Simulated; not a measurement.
**How many bands does the GW gap of Te2Mo (2H monolayer) need?**

How do accuracy and time trade against each other in G0W0 on Te2Mo (2H monolayer)?

Program: an electronic-structure code. Level of theory: G0W0 on PBE, plane waves, PAW. Results are calculated unless marked as measured.

### Step 1. Starting point

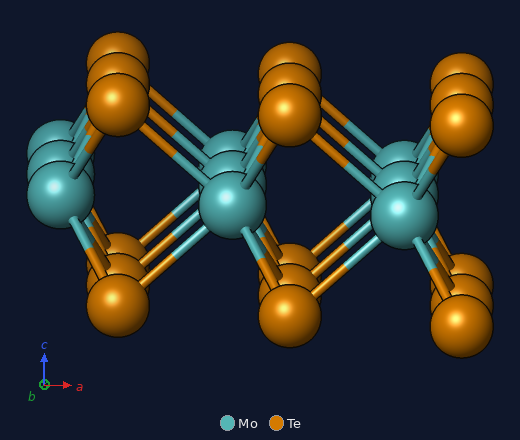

The cell as given, nearly edge on (molybdenum teal, tellurium orange). 3×3×1 cells are drawn.

The cell holds 3 atoms: 1 Mo and 2 Te. Its edges and angles: a = 3.555 Å, b = 3.555 Å, c = 30.400 Å, α = 90.0°, β = 90.0°, γ = 120.0°. Vacuum lies along c.

Structure file:

```cif
data_structure
_symmetry_space_group_name_H-M 'P 1'
_symmetry_Int_Tables_number 1
_cell_length_a 3.5552
_cell_length_b 3.5552
_cell_length_c 30.4000
_cell_angle_alpha 90.000
_cell_angle_beta 90.000
_cell_angle_gamma 120.000
_cell_volume 332.76
loop_
_atom_site_label
_atom_site_type_symbol
_atom_site_fract_x
_atom_site_fract_y
_atom_site_fract_z
_atom_site_occupancy
Mo1 Mo 0.33333 0.66667 0.50000 1
Te2 Te 0.66667 0.33333 0.55946 1
Te3 Te 0.66667 0.33333 0.44054 1
```

The structure was relaxed with PBE. The runs that relaxed it are not among those shown. Spin-orbit coupling is left out unless a step names it. The default PAW set here is soft_1. Its files were made with PBE. The Coulomb interaction is cut off across the vacuum.

### Step 2. 143 empty bands, screening to 33 eV

Now the one-shot GW correction: screening in the RPA, then the self-energy of the levels asked for.

Contents of input.yaml:

```yaml
crystal:
  lattice:
    - [3.5551949043, 0.0, 0.0]
    - [-1.7775974521, 3.0788891025, 0.0]
    - [0.0, 0.0, 30.4]
  atoms:
    - { symbol: Mo, position: [0.3333333333, 0.6666666667, 0.5] }
    - { symbol: Te, position: [0.6666666667, 0.3333333333, 0.5594649961] }
    - { symbol: Te, position: [0.6666666667, 0.3333333333, 0.4405350039] }
  periodic: [true, true, false]
kpoints:
  mp_grid: { grid: [9, 9, 1] }
hamiltonian:
  xc: pbe
  pseudopotentials: { kind: paw, paw: { folder: "./paw" } }
scf:
  occupations: { method: fixed }
gw:
  n_empty_bands: 143
  ecut_chi: 33.0
  qp_bands: [v2, c2]
  qp_kpoints: band_edges
  screening: { model: contour_deformation }
```

On the command line:

```
$ dft run input.yaml --threads 3 --pin off --max-ram 92160MiB --backend cuda --events-out ev --progress --plain --runs-dir out --devices 1 --max-vram 13GiB
```

Numbers of over 12 decimals in the logs are rounded to 6 here.

Log:

```text
GPUs: using 1 of 1 available (devices: 1).
Engine: dft, x86_64-unknown-linux-gnu
Pseudopotentials: kind: paw
Pseudopotential: Mo, paw, valence charge 14, recommended cutoff 420 eV (normal), <dir>
Pseudopotential: Te, paw, valence charge 16, recommended cutoff 420 eV (normal), <dir>
Functional definition: PBE
  parameter kappa = 0.804
  parameter beta = 0.066725
  exchange = pbe_x(kappa = kappa, mu = beta*pi^2/3)
  correlation = pbe_c(beta = beta)
device memory: the entry about to start is reckoned to put 1.8 GiB on a device that reports 35.0 GiB free (of which the cap on the GPU budget leaves the run 13.0 GiB)
GPU FFT provider: cuFFT
GPU libraries: cuBLAS 13.8.2, cuFFT 12.4.0, cuSOLVER 12.3.4
Crystal: 3 atoms, lattice volume = 332.760 Å³
Basis set: ecut = 420 eV, 6407 PW (Γ)
Bands: 28, of which v1, the nominal top of the filled ones, is band 23 counted from 1 (22 counted from 0)
Symmetry: 12 space group operations
Space group: P-6m2 (ITA 187), of the structure as read, at distance tolerance 6.9e-5 Å
k-points: 12 of 81 (time reversal used)
Non-local potential: Mo, projectors of the file, l = 0: 3, l = 1: 2, l = 2: 2, l = 3: 1
Non-local potential: Te, projectors of the file, l = 0: 2, l = 1: 2, l = 2: 2, l = 3: 1
PAW form: soft (Blöchl's): semilocal exchange-correlation on the pseudo side does not see the compensation charge
PAW one-centre angular grid: Mo, 590 points (default); XC on 64 Gauss nodes
PAW one-centre angular grid: Te, 590 points (default); XC on 64 Gauss nodes
Initial density: superposition of atomic densities (neutral atoms: chi_scale 0, normalization atom)
Initial wavefunctions: pseudopotential atomic-orbital guess
GPU buffer pool allocated for 124416 grid points (all kernels)
GPU transforms: local potential and band sums: pruned to the plane-wave sphere, on 24×24×216
Functional: x = pbe(κ = 0.804, μ = 0.219515), c = pbe(β = 0.066725)
SCF iter   1: F=—  HF=-18917.618155 eV  |F-HF|=—  |Δ(HF+E_count)|=         —  Δρ=2.40e-2  dr2=2.65e0  ethr=3.10e-3  ⟨swp⟩=7.3  Hψ=1737  notcnv=0  defer=34
preconditioner: auto → Resta (q_TF=auto, 1.962 Å⁻¹)  ε∞=2.3  [insulator: Δε(μ)=1.106 eV  Ē_g=7.588 eV  n_scr=18 (ndim 8)  ℏωp=8.6 eV  f_vac=0.739  ε∞_Penn≈2.3  vacuum switching on, ρ_ref=4.2e-3 e/Å³]
SCF iter   2: F=—  HF=-18917.313420 eV  |F-HF|=—  |Δ(HF+E_count)|=   3.05e-1  Δρ=1.58e-2  dr2=3.10e0  ethr=3.10e-3  ⟨swp⟩=4.0  Hψ=801  notcnv=0  defer=36
SCF iter   3: F=—  HF=-18917.021166 eV  |F-HF|=—  |Δ(HF+E_count)|=   2.92e-1  Δρ=9.53e-3  dr2=4.78e-1  ethr=3.10e-3  ⟨swp⟩=4.0  Hψ=627  notcnv=0  defer=35
SCF iter   4: F=—  HF=-18916.960223 eV  |F-HF|=—  |Δ(HF+E_count)|=   6.09e-2  Δρ=3.84e-3  dr2=5.78e-2  ethr=1.04e-3  ⟨swp⟩=2.6  Hψ=529  notcnv=0  defer=35
SCF iter   5: F=—  HF=-18916.956525 eV  |F-HF|=—  |Δ(HF+E_count)|=   3.70e-3  Δρ=6.71e-4  dr2=1.22e-3  ethr=1.26e-4  ⟨swp⟩=3.6  Hψ=661  notcnv=0  defer=36
SCF iter   6: F=—  HF=-18916.956331 eV  |F-HF|=—  |Δ(HF+E_count)|=   1.94e-4  Δρ=1.55e-4  dr2=5.17e-5  ethr=2.66e-6  ⟨swp⟩=4.0  Hψ=770  notcnv=0  defer=36
SCF iter   7: F=—  HF=-18916.956358 eV  |F-HF|=—  |Δ(HF+E_count)|=   2.71e-5  Δρ=4.49e-5  dr2=5.26e-6  ethr=1.12e-7  ⟨swp⟩=3.7  Hψ=749  notcnv=0  defer=36
SCF iter   8: F=—  HF=-18916.956360 eV  |F-HF|=—  |Δ(HF+E_count)|=   2.57e-6  Δρ=1.23e-5  dr2=6.63e-7  ethr=1.14e-8  ⟨swp⟩=3.8  Hψ=746  notcnv=0  defer=36
SCF iter   9: F=—  HF=-18916.956360 eV  |F-HF|=—  |Δ(HF+E_count)|=   5.56e-8  Δρ=7.25e-6  dr2=2.28e-7  ethr=2.17e-10  ⟨swp⟩=20.6  Hψ=2279  notcnv=0
SCF iter  10: F=-18916.956360 eV  HF=-18916.956360 eV  |F-HF|=3.16e-9  |Δ(HF+E_count)|=   4.59e-8  Δρ=1.14e-6  dr2=5.52e-9  ethr=2.17e-10  ⟨swp⟩=3.0  Hψ=707  notcnv=0
SCF 1 converged in 10 iterations: F = -18916.956360 eV  dr2 = 5.52e-9
  greatest PAW one-centre occupation: 0.999 electrons in one spin orbital (limit 2), on the Mo atom at site 0 (counted from 0), in its partial waves of l = 0
device memory: the entry about to start is reckoned to put 2.0 GiB (of the 2.1 GiB reckoned in all, the device holds 0.1 GiB already) on a device that reports 32.5 GiB free (of which the cap on the GPU budget leaves the run 12.9 GiB)
NSCF: frozen V_eff on 12 k-points, pencils in batches of 32, up to order 112
the band table was solved once the SCF had ended and its energy, with any forces and stress, was formed, with the checks that follow a solve (2171 applications of the Hamiltonian). They found nothing against the state; the energy, forces and stress were not computed again (output.eigenvalues in the input reference)
device memory: the entry about to start is reckoned to put 4.7 GiB on a device that reports 27.1 GiB free (of which the cap on the GPU budget leaves the run 13.0 GiB)
NSCF: frozen V_eff on 12 k-points
G₀W₀ screening: q 1/12
[... further progress lines ...]
device memory: the entry about to start is reckoned to put 0.9 GiB on a device that reports 25.7 GiB free (of which the cap on the GPU budget leaves the run 13.0 GiB)
NSCF: frozen V_eff on 1 k-points
SCF converged after 10 iterations
Free energy (F): -18916.956360 eV
Harris-Foulkes:  -18916.956360 eV  (|F-HF|=3.16e-9)
Internal energy: -18916.956360 eV  (E = F + TS)
E sigma→0 (E₀):  -18916.956360 eV
Fermi energy:    -4.868881 eV
--- Per-component energies (eV) ---
  E_band       = -1360.247450
  E_kinetic    = 766.192472
  E_local      = -104852.182056  (includes V_loc(G=0)·N_el)
  E_nonlocal   = 282.391581
  E_hartree    = 51910.076324
  E_xc         = -420.261286
  E_vxc        = -422.436075  (∫ρ·V_xc dr)
  E_paw        = -12556.112009  (= ΣΔE_a)
  E_vpaw       = -954.364854  (= ΣTr[D̂ρ^β])
  E_aug_tail   = 0.000227  (compensation charges beyond the density's cutoff)
  E_ewald      = 45952.938387
  E_smearing   = -0.000000  (= −TS)
  E_closure    = 0.000000  (closes the sum)
  Σ components = -18916.956360   (vs F -18916.956360, Δ=0.00e0)
--- Band table (eV; the first three rows and the last of 12) ---
  k-point 0: bands = [... 19 lower, -6.5066, -5.7402, -5.7402, -5.3187, -1.8281 (-1.8281°), -1.8281 (-1.8281°), -1.5576, -1.5576, ... 1 higher]
  k-point 1: bands = [... 19 lower, -6.3714, -5.9543, -5.6291, -5.3420, -2.4182, -2.3878, -1.8979, -1.6920, ... 1 higher]
  k-point 2: bands = [... 19 lower, -6.4162, -6.0075, -5.8920, -5.5504, -3.2746, -2.7392, -2.5721, -1.4512, ... 1 higher]
  k-point 11: bands = [... 19 lower, -7.7804, -7.7745, -6.5917, -4.8689, -3.7915, -2.9885, -2.3715, -0.8656, ... 1 higher]
  ° read free of the cell's end (the report's vacuum.weakly_bound_levels)
--- G₀W₀: contour deformation, 7 samples at zero and on the imaginary axis and 3 off it, 81 q-points, 143 empty bands' worth ---
  eigenvalues of the whole cell's RPA ε∞ on this k-mesh (on a slab, of 1 + 4πα/V) = 1.1998, 5.3016, 5.3016; static W/v taken at q = 0 is 0.395975
  bands read: the sum over 166 bands ends inside a degenerate multiplet in 1 slot, whose members it reads at an even weight; the widest, k=0: bands 166 to 167 (counted from 1) at 1/2 each
  gw.qp_kpoints: band_edges: 11 of 12 stored k-points solved, in 1 pass; an edge of the gap read off the rows below is read off those points alone
    valence top: of the k-points left out ik 2 came nearest to being solved in a further pass, in band 23 (counted from 1, as in the quasiparticle table): it holds the edge there only if its correction is more favourable than any solved in that band by at least 0.682 eV; those differ by 0.280 eV
    conduction bottom: of the k-points left out ik 2 came nearest to being solved in a further pass, in band 24 (counted from 1, as in the quasiparticle table): it holds the edge there only if its correction is more favourable than any solved in that band by at least 0.338 eV; those differ by 0.207 eV
  `?` marks the rows in doubt; gw_qp.tsv's column doubts and the gw_qp event give each row's grounds
    ik  band        ε_KS         Σx   Σc(E_QP)       V_xc       Z   E_QP_lin       E_QP  E_QP is
     0    22     -5.7402   -19.6408     1.4061   -18.7591  0.7058    -5.2243    -5.2159  root
     0    23     -5.3187   -17.8434     1.1472   -17.0509  0.6974    -4.9681    -4.9640  root
     0    24     -1.8281   -12.5437    -3.3632   -16.7718  0.6982    -0.9097    -0.9632  root
     0    25     -1.8281   -12.5437    -3.3632   -16.7718  0.6982    -0.9097    -0.9632  root
     1    22     -5.6291   -17.3063     1.5463   -15.9778  0.7207    -5.4129    -5.4112  root
     1    23     -5.3420   -18.0488     1.1535   -17.2721  0.6970    -4.9696    -4.9651  root
     1    24     -2.4182   -12.8121    -3.2734   -16.9825  0.7173    -1.4543    -1.5212  root
     1    25     -2.3878   -12.3021    -3.4339   -16.5387  0.6883    -1.5442    -1.5851  root
     3    22     -5.8106   -17.7269     1.3720   -16.6844  0.6881    -5.4855    -5.4810  root
     3    23     -5.5520   -17.9933     1.5538   -16.7532  0.7082    -5.2418    -5.2383  root
     3    24     -3.3985   -13.6800    -3.4913   -18.0725  0.6961    -2.4361    -2.4973  root
     3    25     -3.1471   -14.3071    -3.2479   -18.4773  0.6981    -2.1510    -2.2248  root
     4    22     -5.6591   -16.7405     1.2989   -15.6506  0.7026    -5.4517    -5.4500  root
     4    23     -5.2318   -16.9277     1.4716   -15.6657  0.7260    -5.0237    -5.0223  root
     4    24     -3.4403   -15.6293    -3.4251   -20.0738  0.6899    -2.3199    -2.4208  root ?
     4    25     -3.1978   -14.6657    -3.8819   -19.5064  0.6811    -2.1454    -2.2390  root
     5    22     -5.5276   -16.3062     1.6604   -14.7161  0.7293    -5.4575    -5.4572  root
     5    23     -5.4435   -18.4428     1.2294   -17.6260  0.6940    -5.0365    -5.0309  root
     5    24     -3.0814   -12.5134    -3.2588   -16.5842  0.7072    -2.2183    -2.2695  root
     5    25     -2.8758   -13.3475    -3.2899   -17.5897  0.7210    -1.8544    -1.9236  root
     6    22     -5.8197   -16.3987     1.8541   -14.5830  0.7226    -5.7813    -5.7812  root
     6    23     -5.4650   -18.8266     1.3550   -17.9109  0.6930    -5.0323    -5.0257  root
     6    24     -3.5288   -13.0082    -3.1422   -16.9949  0.7084    -2.6399    -2.6843  root
     6    25     -3.0519   -14.0768    -3.5157   -18.5066  0.6925    -2.0599    -2.1379  root
     7    22     -6.2728   -17.1399     2.0911   -15.1307  0.7049    -6.1911    -6.1908  root
[...]
7    25     -3.2248   -15.2626    -3.8261   -20.0904  0.6815    -2.1182    -2.2232  root ?
[...]
8    25     -3.0523   -14.9420    -3.9260   -19.8352  0.6782    -1.9807    -2.0851  root ?
[...]
9    25     -3.1999   -15.5152    -3.8837   -20.4108  0.6797    -2.0682    -2.1881  root ?
    10    22     -6.4497   -17.7028     2.2228   -15.6018  0.6958    -6.3285    -6.3278  root
    10    23     -5.0583   -18.0346     0.8178   -17.6570  0.6980    -4.6235    -4.6180  root
    10    24     -3.5506   -15.3192    -3.4122   -19.7185  0.6891    -2.4801    -2.5636  root
    10    25     -2.8114   -14.5529    -3.9081   -19.4011  0.6766    -1.7803    -1.8713  root
    11    22     -6.5917   -18.2949     2.3207   -16.1484  0.6858    -6.4191    -6.4174  root
    11    23     -4.8689   -18.2106     0.5911   -18.1092  0.6975    -4.3850    -4.3791  root
    11    24     -3.7915   -15.3758    -3.2120   -19.5789  0.6939    -2.7261    -2.8004  root
    11    25     -2.9885   -12.8840    -3.4047   -17.1974  0.7140    -2.0220    -2.0798  root
```

It took 39 s on 1 × NVIDIA H100 80GB HBM3 (shared by 6 runs) with 3 threads of AMD EPYC 7R13 (Zen 3), shared host; peak memory 1.4 GiB.

In the SCF lines HF is the Harris–Foulkes energy and dr2 the Hartree energy of the density residual, in eV; the loop may stop once dr2 is under the threshold and the program's other checks hold. Hψ counts applications of the Hamiltonian.

Numbers from this step:

```
bands summed                                 : 166
plane waves in the screening matrix          : 155
q-points in the mesh                         : 81
G0W0 gap on the mesh                         : 1.579 eV
k of the valence top                         : 0.3333, 0.3333, 0
k of the conduction bottom                   : 0.3333, 0.3333, 0
starting gap on the mesh                     : 1.077 eV
Z at the valence top                         : 0.6975
Z at the conduction bottom                   : 0.6939
least direct G0W0 gap on the computed points : 1.579 eV
```

The gap on the mesh goes from 1.08 eV to 1.58 eV, a correction of +0.50 eV. Between the two edge states, bare exchange in place of the xc potential would open the gap by 4.30 eV, and correlation takes back 3.80 eV.

### Step 3. 405 empty bands, screening to 66 eV

Bands and screening cutoff are moved together, since each hides the error of the other.

input.yaml, as its differences from that of step 2:

```diff
@@ -18,4 +18,4 @@
 gw:
-  n_empty_bands: 143
-  ecut_chi: 33.0
+  n_empty_bands: 405
+  ecut_chi: 66.0
   qp_bands: [v2, c2]
```

Log:

```text
GPUs: using 1 of 1 available (devices: 1).
[...]
GPU FFT provider: cuFFT
GPU libraries: cuBLAS 13.8.2, cuFFT 12.4.0, cuSOLVER 12.3.4
Crystal: 3 atoms, lattice volume = 332.760 Å³
Basis set: ecut = 420 eV, 6407 PW (Γ)
Bands: 28, of which v1, the nominal top of the filled ones, is band 23 counted from 1 (22 counted from 0)
Symmetry: 12 space group operations
[...]
k-points: 12 of 81 (time reversal used)
[...]
GPU buffer pool allocated for 124416 grid points (all kernels)
[...]
SCF iter   1: F=—  HF=-18917.618155 eV  |F-HF|=—  |Δ(HF+E_count)|=         —  Δρ=2.40e-2  dr2=2.65e0  ethr=3.10e-3  ⟨swp⟩=7.3  Hψ=1737  notcnv=0  defer=34
[...]
SCF iter  10: F=-18916.956360 eV  HF=-18916.956360 eV  |F-HF|=3.16e-9  |Δ(HF+E_count)|=   4.59e-8  Δρ=1.14e-6  dr2=5.52e-9  ethr=2.17e-10  ⟨swp⟩=3.0  Hψ=707  notcnv=0
SCF 1 converged in 10 iterations: F = -18916.956360 eV  dr2 = 5.52e-9
[...]
NSCF: frozen V_eff on 12 k-points, pencils in batches of 32, up to order 112
[...]
NSCF: frozen V_eff on 12 k-points
G₀W₀ screening: q 1/12
[... further progress lines ...]
[...]
SCF converged after 10 iterations
Free energy (F): -18916.956360 eV
[...]
Internal energy: -18916.956360 eV  (E = F + TS)
E sigma→0 (E₀):  -18916.956360 eV
Fermi energy:    -4.868881 eV
[...]
--- Band table (eV; the first three rows and the last of 12) ---
  k-point 0: bands = [... 19 lower, -6.5066, -5.7402, -5.7402, -5.3187, -1.8281 (-1.8281°), -1.8281 (-1.8281°), -1.5576, -1.5576, ... 1 higher]
  k-point 1: bands = [... 19 lower, -6.3714, -5.9543, -5.6291, -5.3420, -2.4182, -2.3878, -1.8979, -1.6920, ... 1 higher]
  k-point 2: bands = [... 19 lower, -6.4162, -6.0075, -5.8920, -5.5504, -3.2746, -2.7392, -2.5721, -1.4512, ... 1 higher]
  k-point 11: bands = [... 19 lower, -7.7804, -7.7745, -6.5917, -4.8689, -3.7915, -2.9885, -2.3715, -0.8656, ... 1 higher]
  ° read free of the cell's end (the report's vacuum.weakly_bound_levels)
[...]
0    22     -5.7402   -19.6408     0.9975   -18.7591  0.6973    -5.6249    -5.6244  root
     0    23     -5.3187   -17.8434     0.8051   -17.0509  0.6889    -5.3062    -5.3062  root
     0    24     -1.8281   -12.5437    -3.7470   -16.7718  0.6892    -1.3300    -1.3470  root
     0    25     -1.8281   -12.5437    -3.7470   -16.7718  0.6892    -1.3300    -1.3470  root
     1    22     -5.6291   -17.3063     1.1768   -15.9778  0.7137    -5.7816    -5.7808  root
     1    23     -5.3420   -18.0488     0.8049   -17.2721  0.6884    -5.3138    -5.3137  root
     1    24     -2.4182   -12.8121    -3.6266   -16.9825  0.7092    -1.8579    -1.8744  root
     1    25     -2.3878   -12.3021    -3.7908   -16.5387  0.6789    -1.9254    -1.9422  root
[...]
11    22     -6.5917   -18.2949     1.9728   -16.1484  0.6801    -6.7673    -6.7653  root
    11    23     -4.8689   -18.2106     0.2211   -18.1092  0.6886    -4.7495    -4.7491  root
    11    24     -3.7915   -15.3758    -3.5637   -19.5789  0.6837    -3.1333    -3.1521  root
    11    25     -2.9885   -12.8840    -3.7223   -17.1974  0.7067    -2.3800    -2.3974  root
```

Elapsed: 81 s, on 1 × NVIDIA H100 80GB HBM3 (shared by 6 runs) with 3 threads; peak memory 2.2 GiB; 2.1 min of CPU time.

This step gave:

| Property | Result |
| --- | --- |
| bands summed | 428 |
| plane waves in the screening matrix | 419 |
| q-points in the mesh | 81 |
| G0W0 gap on the mesh | 1.597 eV |
| k of the valence top | 0.3333, 0.3333, 0 |
| k of the conduction bottom | 0.3333, 0.3333, 0 |
| starting gap on the mesh | 1.077 eV |
| Z at the valence top | 0.6886 |
| Z at the conduction bottom | 0.6837 |
| least direct G0W0 gap on the computed points | 1.597 eV |

Against the run with 9×9×1 mesh, 143 empty bands, screening to 33 eV, the gap moves by +0.018 eV.

### Step 4. 871 empty bands, screening to 110 eV

input.yaml, as its differences from that of step 3:

```diff
@@ -17,5 +17,6 @@
   occupations: { method: fixed }
+  convergence: { dr2_threshold: 1.0e-10 }
 gw:
-  n_empty_bands: 405
-  ecut_chi: 66.0
+  n_empty_bands: 871
+  ecut_chi: 110.0
   qp_bands: [v2, c2]
```

Log:

```text
GPUs: using 1 of 1 available (devices: 1).
[...]
GPU FFT provider: cuFFT
GPU libraries: cuBLAS 13.8.2, cuFFT 12.4.0, cuSOLVER 12.3.4
Crystal: 3 atoms, lattice volume = 332.760 Å³
Basis set: ecut = 420 eV, 6407 PW (Γ)
Bands: 28, of which v1, the nominal top of the filled ones, is band 23 counted from 1 (22 counted from 0)
Symmetry: 12 space group operations
[...]
k-points: 12 of 81 (time reversal used)
[...]
1    25     -2.3878   -12.3021    -3.9923   -16.5387  0.6756    -2.1378    -2.1437  root
[...]
11    22     -6.5916   -18.2949     1.7711   -16.1484  0.6784    -6.9763    -6.9670  root
    11    23     -4.8688   -18.2106     0.0283   -18.1093  0.6845    -4.9421    -4.9419  root
    11    24     -3.7915   -15.3758    -3.7510   -19.5789  0.6783    -3.3310    -3.3393  root
    11    25     -2.9885   -12.8840    -3.8879   -17.1974  0.7043    -2.5549    -2.5629  root
[key lines of the parts left out:]
SCF converged after 11 iterations
Free energy (F): -18916.956360 eV
Fermi energy:    -4.868843 eV
```

Run time: 2.5 min. Hardware: 1 × NVIDIA H100 80GB HBM3 (shared by 6 runs) with 3 threads; peak memory 4.2 GiB; 3.6 min of CPU time.

This step gave:

| Property | Result |
| --- | --- |
| bands summed | 894 |
| plane waves in the screening matrix | 777 |
| G0W0 gap on the mesh | 1.603 eV |
| k of the valence top | 0.3333, 0.3333, 0 |
| k of the conduction bottom | 0.3333, 0.3333, 0 |
| starting gap on the mesh | 1.077 eV |
| least direct G0W0 gap on the computed points | 1.603 eV |

Against the run with 9×9×1 mesh, 405 empty bands, screening to 66 eV, the gap moves by +0.006 eV.

(Continued in part 2 of 2.)

[Paths, hosts, dates, memory and timing lines, banners, echoed tables and standing remarks are left out of the program output.]

[Logs are printed without paths, hosts, clocks, repeated set-up lines and the standing remarks that a program may print on its own settings, such as how far it seeks lower states.]

[Runs of the session that timed out or met a known fault of the program may be left out.]

[Cells called generated may have been cut or substituted from an entry of the Crystallography Open Database or the Materials Project.]

[Hosts, paths, dates, database ids (printed as entryN), source tags and the programs' standing remarks are cut or masked in the printed files.]
